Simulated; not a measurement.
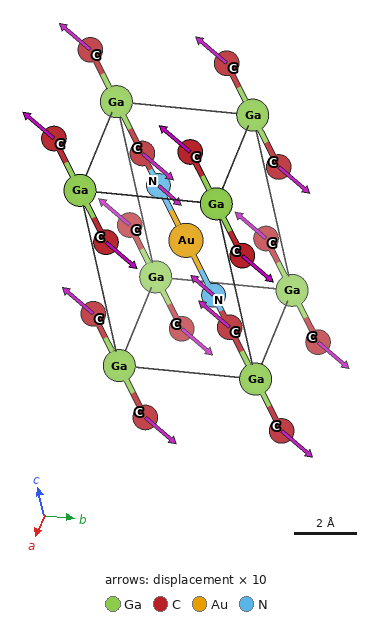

A relaxation of a crystal of GaAuC₂N₂ (a generated structure, set up in P-1) (coarse preliminary run). The starting structure is drawn; purple arrows show the displacements (the part carried along by the change of the cell is left out), 10 times their true length.

A ball-and-stick model of the cell of the calculation, seen from a free direction.

Computed with DFT PBE, scalar-relativistic, plane waves, PAW.

The input:
```yaml
crystal:
  lattice:
    - [4.45508205, 0.0, 0.0]
    - [-0.36938974, 4.50927623, 0.0]
    - [-1.1661568, -1.40520062, 6.35599352]
  atoms:
    - { symbol: Ga, position: [0.0, 0.0, 0.0] }
    - { symbol: C, position: [0.81314674, 0.81314674, 0.18685326] }
    - { symbol: C, position: [0.18685326, 0.18685326, 0.81314674] }
    - { symbol: Au, position: [0.5, 0.5, 0.5] }
    - { symbol: "N", position: [0.69784173, 0.69784173, 0.30215827] }
    - { symbol: "N", position: [0.30215827, 0.30215827, 0.69784173] }
basis:
  ecutwfc: 420
kpoints:
  mp_grid: { grid: [4, 4, 4] }
hamiltonian:
  xc: pbe
scf:
  occupations: { method: gaussian, width: 0.1 }
  lower_state_search: "off"
output:
  forces: true
  stress: true
  eigenvalues: true
relax:
  adjacent_minimum: "off"
  f_tol: 0.04
  max_steps: 70
  cell: { stress_tol: 0.4 }
```

Command:
```bash
dft run input.yaml --threads 1 --pin off --max-ram 2560MiB --backend cpu --events-out ev --progress --plain --runs-dir out
```

Q: What did the optimiser do to the structure, and how much energy did it gain?

A: The largest moves relative to the cell, 0.14 Å, are those of C2 and C3. C2 goes along [−1 −1 1]. Largest moves by element: C 0.14 Å, N 0.10 Å. Au and Ga stay in place. The volume changes by −31.5 %, with a 4.455 → 3.179 Å (−28.6 %), b 4.524 → 6.048 Å (+33.7 %), c 6.613 → 6.056 Å (−8.4 %), α 101.4° → 128.3°, β 100.2° → 75.0°, γ 94.7° → 104.9°. Some distances before and after: Ga1–C2 1.896 → 2.085 Å, Au4–N5 2.008 → 1.963 Å. The space group, which depends on the tolerance, stays P-1 (No. 2). The energy falls by 316 meV per atom in 24 accepted moves (28 points after the start). The largest force component goes from 1.6 to 0.016 eV/Å. Pressure: −3.85 GPa at the start and 0.03 GPa at the end. The line search rejected the trial step at point 14 of the run, counted from 0. The SCF was repeated 3 times at an unchanged geometry on a basis and grid sized afresh for the cell, which shifted the energy by 37.1 meV per atom at most. The run took 3.5 min on 1 thread of Intel(R) Xeon(R) Platinum 8488C (Sapphire Rapids) (shared host), peak memory 0.53 GiB.
